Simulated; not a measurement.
C6H8Si (SMILES C#C/C([SiH3])=C\C=C)

```xyz
15

C     0.6824   -3.0795   -2.4426
C     0.2337   -2.5545   -1.4350
C    -0.3623   -2.0232   -0.2632
C     0.1071   -0.8991    0.3648
C     1.2435   -0.1180   -0.0656
C     1.6732    0.9836    0.5829
Si   -1.8596   -2.9597    0.3967
H     1.0910   -3.5271   -3.3294
H    -2.9430   -2.9943   -0.6304
H    -1.4853   -4.3666    0.7291
H    -2.3507   -2.2651    1.6242
H    -0.4117   -0.5528    1.2679
H     1.7640   -0.4614   -0.9682
H     2.5372    1.5538    0.2319
H     1.1675    1.3431    1.4859
```

Geometry: r2SCAN-D4/def2-SVP.

Computed with isolated molecule in a Gaussian basis; Kohn-Sham density functional theory, functional PBE0.

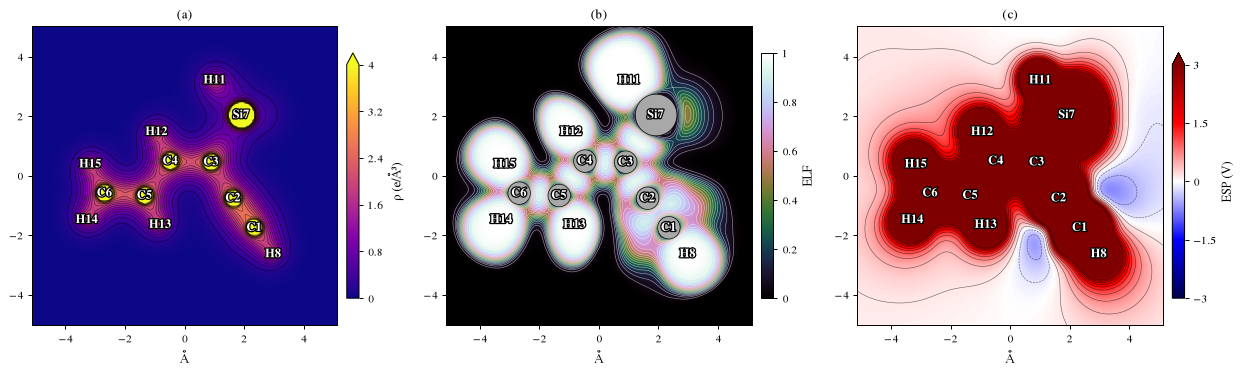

Figure 1. (a) total electron density; (b) ELF; (c) electrostatic potential on the plane of atoms C5, C6 and H15. Grey discs cover the atomic cores in the ELF map.

Q: Describe what can be read from this map.

A:
- The plane passes through C, Si and H nuclei.
- C–C (1.22 Å): the density is about 2.6 e/Å³ at the midpoint; the ELF peaks at about 0.85 between the atoms: a short, multiple covalent bond.
- C–Si (1.89 Å): the density is about 0.93 e/Å³ at the midpoint; the ELF peaks at about 0.95 between the atoms, as expected for a covalent bond.
- C–H (1.07 Å): ρ is about 2 e/Å³ halfway; the ELF climbs to about 1 towards the hydrogen, as it does in any bond to H: an ordinary covalent bond to hydrogen.
- C–C (1.35 Å): ρ at the midpoint is about 2.2 e/Å³; the ELF peaks at about 0.95 between the atoms (a covalent bond).
- Si–H (1.49 Å): ρ at the midpoint is about 0.76 e/Å³; the ELF climbs to about 1 towards the hydrogen.
- In this plane, outside the dense part of the molecule, the potential is most negative (−0.7 V) near C1.

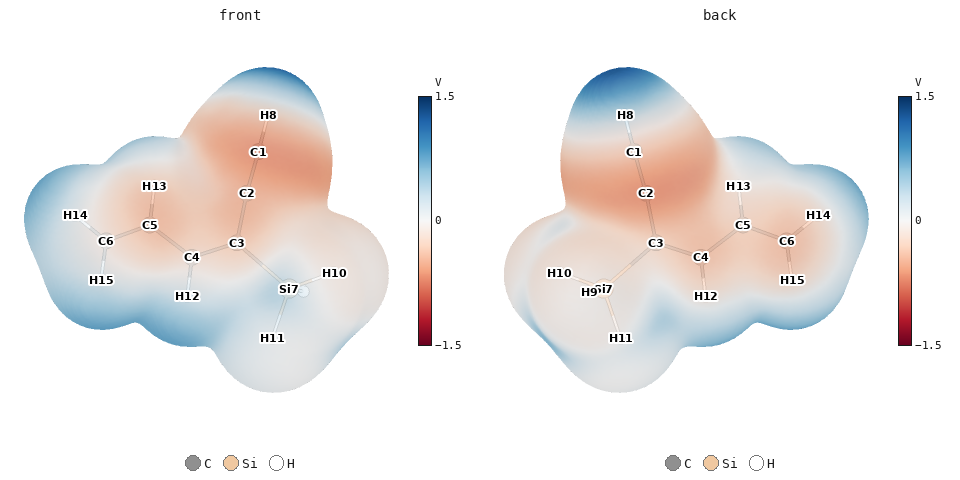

Figure 2. The molecular electrostatic potential painted on the density surface at 0.001 e/bohr³, seen from the front and from behind; red is negative and blue positive.

Q: Describe the electrostatic potential map.

A: The most negative region (about −0.7 V) lies over C1 and C2, the most positive (about +1.2 V) over H8.

Q: What dipole moment does the calculation give?

A: Its dipole moment is 1.01 D.

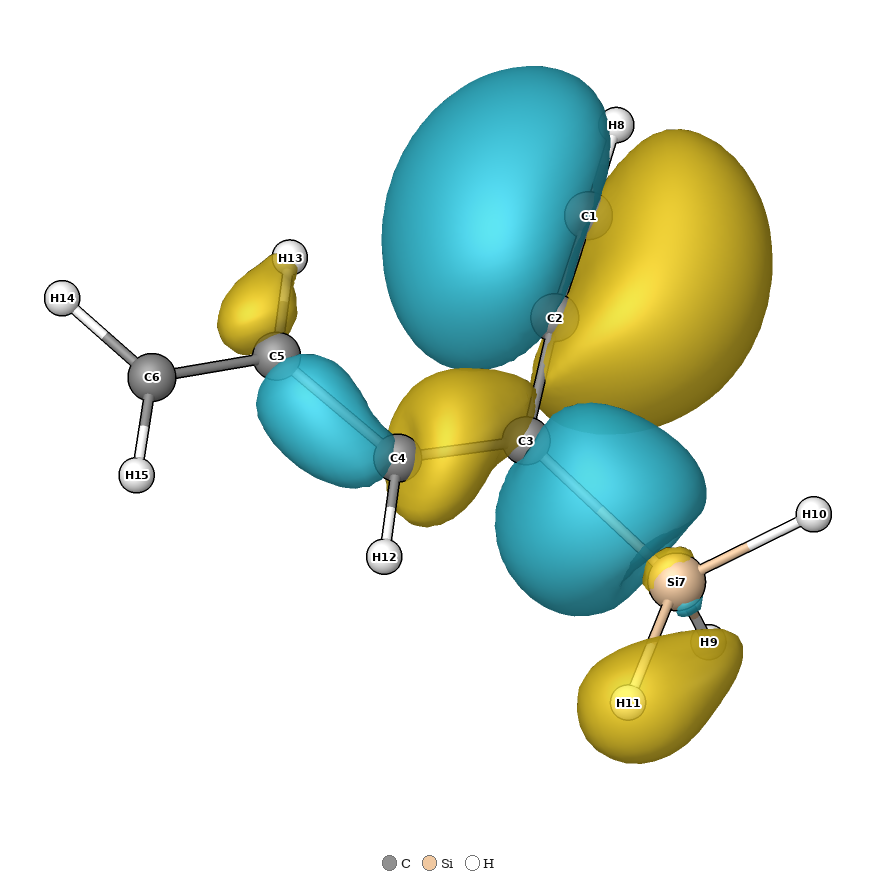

Figure 3. The HOMO−1 at ±0.08 Å⁻³ᐟ² (yellow and cyan are the two phases), seen at a tilt.

Q: Where does this orbital lie, and at what energy?

A: It lies mainly on C1 (about 40 %), C2 (about 30 %), C3 (about 10 %) and Si7 (about 5 %); π-bonding across C1–C2. Its energy is −7.81 eV.

The run behind this (15 atoms in its input) needed 5.4 s (wall time) on 2 threads of Intel Xeon 6975P-C (Granite Rapids). The command was `dft run input.yaml --threads 2 --pin off --max-ram 5220MiB --events-out events.jsonl --progress --plain --runs-dir runs`. The host was shared, and the program was a development build.
